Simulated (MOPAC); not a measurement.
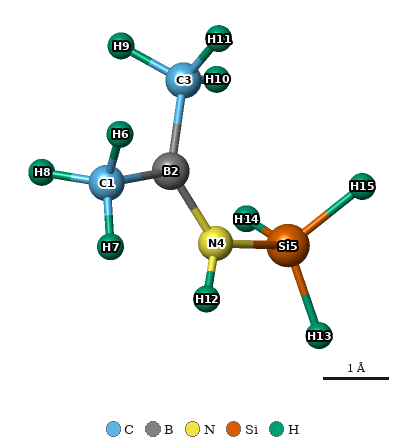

**Figure 1.** The input geometry (ball-and-stick view, seen at a tilt; atoms are numbered from 1 in the order of the input).

Geometry relaxation of C2H10BNSi (part 1 of 3)

- system: C2H10BNSi
- method: PM7, closed shell, dispersion built in (MOPAC 23.2.5)

The atoms were displaced at random from an optimised geometry.

## Input (run.mop)
```
PM7 CYCLES=300 BONDS DISP GNORM=0.01 MULLIK EF AUX(PRECISION=6) T=10M THREADS=1
C2H10BNSi optimise

C     -1.178415    -1.787243    -0.069833
B     -0.316942    -0.483347     0.118518
C     -0.037940     0.090527     1.556362
N      0.185917     0.189573    -1.022003
Si     1.134365     1.673312    -1.051476
H     -0.794456    -2.592844     0.589159
H     -1.177411    -2.158752    -1.099460
H     -2.193724    -1.614691     0.227156
H     -0.951979     0.057418     2.201502
H      0.359097     1.100024     1.605258
H      0.656291    -0.567200     2.083377
H      0.003334    -0.218534    -1.906505
H      1.435966     1.963565    -2.477824
H      0.395951     2.780757    -0.459867
H      2.405366     1.520420    -0.279791
```

Hardware: 1 thread of Arm Neoverse N1, 98 GiB of memory available, shared host.

Run as:
```bash
mopac run.mop
```

## Output
```
MOPAC v23.2.5
PM7 CALCULATION RESULTS

 *  PM7        - The PM7 Hamiltonian to be used
 *  EF         - USE EF ROUTINE FOR MINIMUM SEARCH
 *  THREADS=1  - MULTI-THREADING NOT USED
 *  CYCLES=    - DO A MAXIMUM OF 300 STEPS
 *  GNORM      - EXIT WHEN GRADIENT NORM DROPS BELOW 0.010
 *  AUX        - OUTPUT AUXILIARY INFORMATION
 *  DISP       - PRINT DISPERSION AND HYDROGEN BOND ENERGIES
 *  BONDS      - FINAL BOND-ORDER MATRIX TO BE PRINTED
 *  MULLIK     - THE MULLIKEN ANALYSIS TO BE PERFORMED
PM7 CYCLES=300 BONDS DISP GNORM=0.01 MULLIK EF AUX(PRECISION=6) T=10M THREADS=1
 C2H10BNSi optimise

   ATOM   CHEMICAL          X               Y               Z
  NUMBER   SYMBOL      (ANGSTROMS)     (ANGSTROMS)     (ANGSTROMS)

     1       C         -1.17841500  *  -1.78724300  *  -0.06983300  *
     2       B         -0.31694200  *  -0.48334700  *   0.11851800  *
     3       C         -0.03794000  *   0.09052700  *   1.55636200  *
     4       N          0.18591700  *   0.18957300  *  -1.02200300  *
     5      Si          1.13436500  *   1.67331200  *  -1.05147600  *
     6       H         -0.79445600  *  -2.59284400  *   0.58915900  *
     7       H         -1.17741100  *  -2.15875200  *  -1.09946000  *
     8       H         -2.19372400  *  -1.61469100  *   0.22715600  *
     9       H         -0.95197900  *   0.05741800  *   2.20150200  *
    10       H          0.35909700  *   1.10002400  *   1.60525800  *
    11       H          0.65629100  *  -0.56720000  *   2.08337700  *
    12       H          0.00333400  *  -0.21853400  *  -1.90650500  *
    13       H          1.43596600  *   1.96356500  *  -2.47782400  *
    14       H          0.39595100  *   2.78075700  *  -0.45986700  *
    15       H          2.40536600  *   1.52042000  *  -0.27979100  *

          CARTESIAN COORDINATES

    NO.       ATOM           X           Y           Z

     1         C         -1.1784     -1.7872     -0.0698
     2         B         -0.3169     -0.4833      0.1185
     3         C         -0.0379      0.0905      1.5564
     4         N          0.1859      0.1896     -1.0220
     5        Si          1.1344      1.6733     -1.0515
     6         H         -0.7945     -2.5928      0.5892
     7         H         -1.1774     -2.1588     -1.0995
     8         H         -2.1937     -1.6147      0.2272
     9         H         -0.9520      0.0574      2.2015
    10         H          0.3591      1.1000      1.6053
    11         H          0.6563     -0.5672      2.0834
    12         H          0.0033     -0.2185     -1.9065
    13         H          1.4360      1.9636     -2.4778
    14         H          0.3960      2.7808     -0.4599
    15         H          2.4054      1.5204     -0.2798

           Empirical Formula: C2 H10 N B Si  =    15 atoms

      MOLECULAR POINT GROUP   :   C1

      RHF CALCULATION, NO. OF DOUBLY OCCUPIED LEVELS = 15

          Geometry optimization using EF

          DIAGONAL MATRIX USED AS START HESSIAN
```

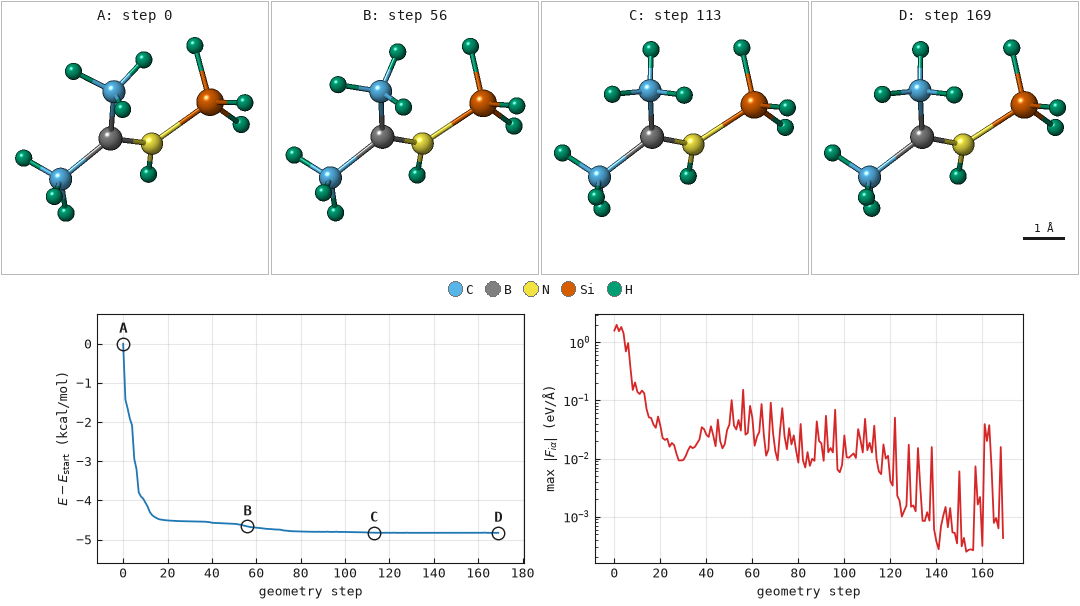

**Figure 2.** Frames of the relaxation (ball-and-stick view, seen at an oblique angle) above the curves, on which the letters mark them (steps are counted from 0).

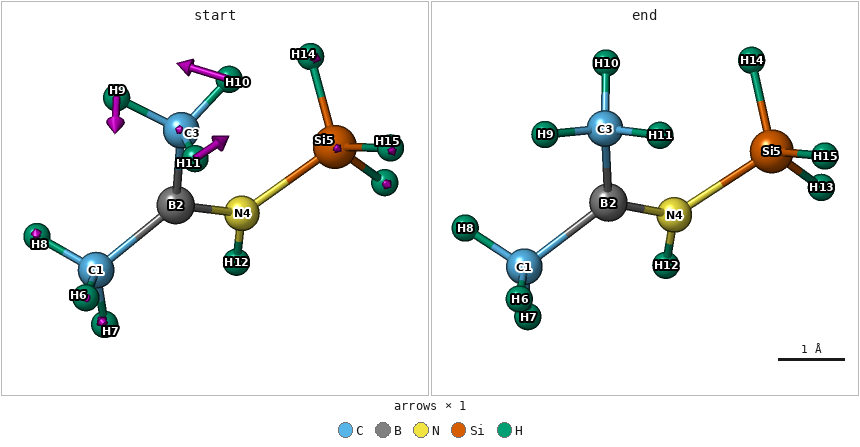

**Figure 3.** Before (left) and after (right) the relaxation, at one scale (ball-and-stick view, seen at an oblique angle). The pink arrows give the displacements, at true length. The largest move after the best rigid fit is that of H10, 0.88 Å. By element the largest moves are H 0.88 Å, Si 0.13 Å, C 0.11 Å, B 0.07 Å, N 0.04 Å. Distances before and after: B2–C3 1.573 → 1.617 Å, N4–H12 0.991 → 1.026 Å, Si5–H13 1.486 → 1.457 Å, N4–Si5 1.761 → 1.789 Å. Among the angles that change: C1–B2–C3 120.6° → 113.5°, C3–B2–N4 120.0° → 126.9°, B2–C3–H10 116.4° → 111.1°. Over 169 geometry steps the energy falls by 4.83 kcal/mol. The largest force component goes from 1.6 to 0.00043 eV/Å. (Atoms are counted from 1 in the order of the input.)

```
 CYCLE:     1 TIME:   0.008 TIME LEFT: 10.00M  GRAD.:    81.240 HEAT: -50.70562
 CYCLE:     2 TIME:   0.008 TIME LEFT: 10.00M  GRAD.:    77.664 HEAT: -52.13156
 CYCLE:     3 TIME:   0.008 TIME LEFT: 10.00M  GRAD.:    69.848 HEAT: -52.35761
 CYCLE:     4 TIME:   0.000 TIME LEFT: 10.00M  GRAD.:    63.561 HEAT: -52.61470
 CYCLE:     5 TIME:   0.008 TIME LEFT: 10.00M  GRAD.:    59.799 HEAT: -52.78896
 CYCLE:     6 TIME:   0.000 TIME LEFT: 10.00M  GRAD.:    43.565 HEAT: -53.64563
 CYCLE:     7 TIME:   0.008 TIME LEFT: 10.00M  GRAD.:    39.726 HEAT: -53.90474
 CYCLE:     8 TIME:   0.008 TIME LEFT: 10.00M  GRAD.:    16.650 HEAT: -54.49832
 CYCLE:     9 TIME:   0.008 TIME LEFT: 10.00M  GRAD.:     9.524 HEAT: -54.60515
 CYCLE:    10 TIME:   0.008 TIME LEFT: 10.00M  GRAD.:    10.642 HEAT: -54.66011
[... 150 lines of further cycles ...]
 CYCLE:   161 TIME:   0.008 TIME LEFT:  9.99M  GRAD.:     0.023 HEAT: -55.53379
 CYCLE:   162 TIME:   0.000 TIME LEFT:  9.99M  GRAD.:     1.956 HEAT: -55.53183
 CYCLE:   163 TIME:   0.008 TIME LEFT:  9.99M  GRAD.:     0.938 HEAT: -55.53238
 CYCLE:   164 TIME:   0.000 TIME LEFT:  9.99M  GRAD.:     1.759 HEAT: -55.52794
 CYCLE:   165 TIME:   0.008 TIME LEFT:  9.99M  GRAD.:     0.280 HEAT: -55.53376
 CYCLE:   166 TIME:   0.008 TIME LEFT:  9.99M  GRAD.:     0.039 HEAT: -55.53380
 CYCLE:   167 TIME:   0.000 TIME LEFT:  9.99M  GRAD.:     0.050 HEAT: -55.53377
 CYCLE:   168 TIME:   0.008 TIME LEFT:  9.99M  GRAD.:     0.038 HEAT: -55.53377
 CYCLE:   169 TIME:   0.000 TIME LEFT:  9.99M  GRAD.:     0.773 HEAT: -55.53219
 CYCLE:   170 TIME:   0.008 TIME LEFT:  9.99M  GRAD.:     0.024 HEAT: -55.53378

 HEAT OF FORMATION IS ESSENTIALLY STATIONARY

 -------------------------------------------------------------------------------
 PM7 CYCLES=300 BONDS DISP GNORM=0.01 MULLIK EF AUX(PRECISION=6) T=10M THREADS=1
 C2H10BNSi optimise

     GEOMETRY OPTIMISED USING EIGENVECTOR FOLLOWING (EF).
     SCF FIELD WAS ACHIEVED

                              PM7 CALCULATION

          FINAL HEAT OF FORMATION =        -55.53378 KCAL/MOL =    -232.35332 KJ/MOL

          TOTAL ENERGY            =     -16761.91306 KCAL/MOL = ELECTRONIC ENERGY + CORE-CORE REPULSION
          ENERGY OF ATOMS         =      16707.08739 KCAL/MOL
                              SUM =        -54.82568 KCAL/MOL
          DISPERSION ENERGY       =         -0.70810 KCAL/MOL
                              SUM =        -55.53378 KCAL/MOL = FINAL HEAT OF FORMATION

          TOTAL ENERGY            =       -726.86535 EV
          ELECTRONIC ENERGY       =      -2815.86838 EV
          CORE-CORE REPULSION     =       2089.00303 EV
          COSMO AREA              =        148.73 SQUARE ANGSTROMS
          COSMO VOLUME            =        143.68 CUBIC ANGSTROMS

          GRADIENT NORM           =          0.02441          =       0.00630 PER ATOM
          IONIZATION POTENTIAL    =         10.261558 EV
          HOMO LUMO ENERGIES (EV) =        -10.262  0.334
          NO. OF FILLED LEVELS    =         15
          MOLECULAR WEIGHT        =         87.0032         POINT GROUP:  Cs

          MOLECULAR DIMENSIONS (Angstroms)

            Atom       Atom       Distance
            H    13    H     6     5.87457
            H     7    H    11     4.20601
            H    15    H    10     2.64235

          SCF CALCULATIONS        =        179

          WALL-CLOCK TIME         =      0.859 SECONDS
          COMPUTATION TIME        =      0.859 SECONDS

   ATOM   CHEMICAL          X               Y               Z
  NUMBER   SYMBOL      (ANGSTROMS)     (ANGSTROMS)     (ANGSTROMS)

     1       C         -1.21689027  *  -1.75895124  *  -0.04929039  *
     2       B         -0.31010628  *  -0.42517828  *   0.09852850  *
     3       C         -0.10161034  *   0.04500422  *   1.63172542  *
     4       N          0.19898806  *   0.19015951  *  -1.04127337  *
     5      Si          1.21482469  *   1.66192076  *  -1.09029962  *
     6       H         -0.75064240  *  -2.57704379  *   0.50599227  *
     7       H         -1.34169130  *  -2.07034869  *  -1.08584527  *
     8       H         -2.20508705  *  -1.57286699  *   0.37962326  *
     9       H         -0.62748041  *  -0.62775444  *   2.31348973  *
    10       H         -0.49678291  *   1.05100924  *   1.79263024  *
    11       H          0.95625347  *   0.03051146  *   1.90569960  *
    12       H         -0.03247003  *  -0.24500896  *  -1.94105238  *
    13       H          1.51130665  *   1.94261162  *  -2.48847312  *
    14       H          0.51538005  *   2.80382775  *  -0.51619319  *
    15       H          2.46642226  *   1.46215447  *  -0.37169895  *

                             CARTESIAN COORDINATES

   1    C       -1.216890269    -1.758951237    -0.049290394
   2    B       -0.310106280    -0.425178279     0.098528501
   3    C       -0.101610340     0.045004224     1.631725423
   4    N        0.198988062     0.190159506    -1.041273369
   5   Si        1.214824691     1.661920764    -1.090299619
   6    H       -0.750642397    -2.577043791     0.505992268
   7    H       -1.341691303    -2.070348689    -1.085845271
   8    H       -2.205087050    -1.572866987     0.379623255
   9    H       -0.627480409    -0.627754439     2.313489728
  10    H       -0.496782906     1.051009244     1.792630243
  11    H        0.956253471     0.030511460     1.905699597
  12    H       -0.032470025    -0.245008962    -1.941052377
  13    H        1.511306654     1.942611617    -2.488473122
  14    H        0.515380045     2.803827754    -0.516193189
  15    H        2.466422258     1.462154469    -0.371698953

           Empirical Formula: C2 H10 N B Si  =    15 atoms

      MOLECULAR POINT GROUP   :   Cs

                  EIGENVALUES
 -35.01875 -24.48656 -23.36124 -18.15254 -16.60576 -14.61589 -13.99024 -13.72179
 -13.06216 -12.84798 -12.73834 -12.62271 -11.50612 -10.40832 -10.26156   0.33381
   0.99694   2.30404   2.53955   2.78870   3.59632   5.64001   6.34880   6.35495
   6.39869   6.41116   6.79100   7.54701   7.59842   7.96818  21.15383  21.28289
  21.99082  22.12450  22.72109

              NET ATOMIC CHARGES AND DIPOLE CONTRIBUTIONS

  ATOM NO.   TYPE          CHARGE      No. of ELECS.   s-Pop       p-Pop       d-Pop
    1          C          -0.503653        4.5037     1.05616     3.44750
    2          B           0.136626        2.8634     0.67410     2.18927
    3          C          -0.506002        4.5060     1.05341     3.45259
    4          N          -0.546246        5.5462     1.54261     4.00364
    5         Si           0.144158        3.8558     0.90224     2.78777     0.16583
    6          H           0.150645        0.8494     0.84935
    7          H           0.129237        0.8708     0.87076
    8          H           0.150673        0.8493     0.84933
    9          H           0.145370        0.8546     0.85463
   10          H           0.143129        0.8569     0.85687
   11          H           0.143402        0.8566     0.85660
   12          H           0.280679        0.7193     0.71932
   13          H           0.041888        0.9581     0.95811
   14          H           0.045055        0.9549     0.95495
   15          H           0.045040        0.9550     0.95496
 DIPOLE           X         Y         Z       TOTAL
 POINT-CHG.     1.119     1.519    -0.987     2.129
 HYBRID        -0.543    -0.816    -0.232     1.007
 SUM            0.575     0.703    -1.219     1.520

          ATOMIC ORBITAL ELECTRON POPULATIONS

     Atom    s        px        py        pz      x^2-y^2     xz        z^2       yz        xy
    1  C   1.05616   1.15235   1.14006   1.15509
    2  B   0.67410   0.58583   0.75792   0.84552
    3  C   1.05341   1.15549   1.15895   1.13816
    4  N   1.54261   1.45562   1.33995   1.20807
    5 Si   0.90224   0.93927   0.79969   1.04881   0.04344   0.02535   0.03111   0.02625   0.03967
    6  H   0.84935
    7  H   0.87076
    8  H   0.84933
    9  H   0.85463
   10  H   0.85687
   11  H   0.85660
   12  H   0.71932
   13  H   0.95811
   14  H   0.95495
   15  H   0.95496

          BONDING CONTRIBUTION OF EACH M.O.

  1.3686  2.0853  2.0539  2.0388  1.9888  1.9522  1.9513  1.9552  1.9041  1.9296
  1.9630  1.9267  1.9666  1.4422  1.9246 -1.3294 -1.5427 -1.8684 -1.9360 -2.0486
 -1.9145 -1.8169 -1.9677 -1.9577 -1.9561 -1.9710 -1.7318 -1.8954 -1.9025 -1.8644
 -0.0495 -0.0528 -0.2160 -0.1944 -0.2351

            (VALENCIES)   BOND ORDERS

     1  C     (3.929)     2  B 0.997     7  H 0.975     6  H 0.960     8  H 0.959     5 Si 0.013     4  N 0.010

     2  B     (3.513)     4  N 1.407     1  C 0.997     3  C 0.995     5 Si 0.052

     3  C     (3.928)     2  B 0.995     9  H 0.970    10  H 0.961    11  H 0.961     4  N 0.011

     4  N     (3.288)     2  B 1.407     5 Si 0.949    12  H 0.872     3  C 0.011     1  C 0.010

     5 Si     (4.001)    13  H 0.989    14  H 0.980    15  H 0.980     4  N 0.949     2  B 0.052    12  H 0.026
                          1  C 0.013

     6  H     (0.977)     1  C 0.960

     7  H     (0.983)     1  C 0.975

     8  H     (0.977)     1  C 0.959

     9  H     (0.979)     3  C 0.970

    10  H     (0.980)     3  C 0.961

    11  H     (0.979)     3  C 0.961

    12  H     (0.921)     4  N 0.872     5 Si 0.026

    13  H     (0.998)     5 Si 0.989

    14  H     (0.998)     5 Si 0.980

    15  H     (0.998)     5 Si 0.980

           MULLIKEN POPULATION ANALYSIS

        MULLIKEN POPULATIONS AND CHARGES

      NO.  ATOM   POPULATION      CHARGE
        1    C     4.664064     -0.664064
        2    B     2.685307      0.314693
        3    C     4.670667     -0.670667
        4    N     5.954965     -0.954965
        5   Si     3.423334      0.576666
        6    H     0.808987      0.191013
        7    H     0.832421      0.167579
        8    H     0.809026      0.190974
        9    H     0.812965      0.187035
       10    H     0.820665      0.179335
       11    H     0.820308      0.179692
       12    H     0.680730      0.319270
       13    H     1.009933     -0.009933
       14    H     1.003303     -0.003303
       15    H     1.003324     -0.003324

          Chemical-Potential Equalization

          Energy                    =                  NaN   kcal/mol
          Pot(1)                    =                  NaN   eV
          Dipole correction(1)      =                  NaN   au

 *                    *
 * JOB ENDED NORMALLY *
 *                    *

 TOTAL JOB TIME:             0.86 SECONDS

 == MOPAC DONE ==
```

## Trajectory as extended XYZ (Å, eV, eV/Å), 32 of the 170 frames kept, from step=0 to step=169
```
15
Properties=species:S:1:pos:R:3:forces:R:3 step=0 energy=-2.19880
C    -1.1784   -1.7872   -0.0698    0.1634  -1.1208   0.1322
B    -0.3169   -0.4833    0.1185    0.6475   1.1933  -1.1759
C    -0.0379    0.0905    1.5564   -0.5431  -0.2167   1.5922
N     0.1859    0.1896   -1.0220   -0.3016  -0.5305   0.7031
Si    1.1344    1.6733   -1.0515    1.0390   0.6357  -0.0639
H    -0.7945   -2.5928    0.5892   -0.0481   0.1785  -0.2134
H    -1.1774   -2.1588   -1.0995    0.0111   0.0083   0.0546
H    -2.1937   -1.6147    0.2272   -0.5880   0.1569   0.1251
H    -0.9520    0.0574    2.2015    0.2710   0.1220  -0.4530
H     0.3591    1.1000    1.6053   -0.0428   0.1126   0.0672
H     0.6563   -0.5672    2.0834    0.2597  -0.1154  -0.0205
H     0.0033   -0.2185   -1.9065   -0.2994  -0.5244  -0.7994
H     1.4360    1.9636   -2.4778   -0.0748  -0.0661   0.5564
H     0.3960    2.7808   -0.4599    0.0184   0.0706  -0.0756
H     2.4054    1.5204   -0.2798   -0.5124   0.0961  -0.4290
```
